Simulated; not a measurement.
| atom | x (Å) | y (Å) | z (Å) |
| --- | --- | --- | --- |
| Ni | -0.0034 | 0.0000 | -0.0024 |
| Cl | 2.2222 | 0.0101 | 0.0163 |
| N | -0.0117 | 2.0612 | -0.0003 |
| C | -0.0135 | 3.2135 | -0.0014 |
| C | -0.0148 | 4.6674 | -0.0037 |
| H | -0.1279 | 5.0420 | 1.0247 |
| H | -0.8513 | 5.0419 | -0.6126 |
| H | 0.9318 | 5.0445 | -0.4189 |
| Cl | -2.2288 | -0.0101 | -0.0203 |
| N | 0.0062 | -2.0612 | -0.0038 |
| C | 0.0117 | -3.2135 | 0.0001 |
| C | 0.0188 | -4.6674 | 0.0060 |
| H | -0.0244 | -5.0449 | -1.0267 |
| H | -0.8534 | -5.0458 | 0.5600 |
| H | 0.9386 | -5.0377 | 0.4829 |

Geometry: B3LYP-D4/def2-SVP.

Theory: UKS PBE0-D4/def2-TZVP.

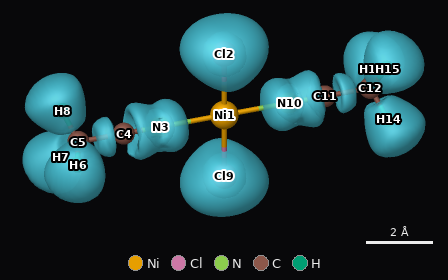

C₄H₆Cl₂N₂Ni (trans-NiCl2(NCMe)2) (triplet). Isosurface of the ELF at 0.75 (cyan), seen at a tilt. Core shells and regions of very low density are left out.

Q: Describe the localisation domains.

A: The surface consists of two regions between bonded C–C atoms (shared pairs), six regions around hydrogen nuclei, two regions on N in which the atom's valence shell and bonds are merged and two regions wrapped around Cl (the valence shell of each).

Values along some short contacts:
C–N (1.15 Å): the ELF peaks at about 0.85 between the atoms; a multiple bond. C–C (1.45 Å): the ELF peaks at about 0.95 between the atoms; a covalent bond.

The PBE0-D4/def2-TZVP single point behind this (15 atoms in its input) took 40 s of wall time on 4 threads of Intel Xeon 6975P-C. Launch command: `dft run in.yaml --threads 4 --pin off --events-out ev --progress --plain --max-ram 8704MiB`. The host was shared, so the time is rough. The program was a development build.
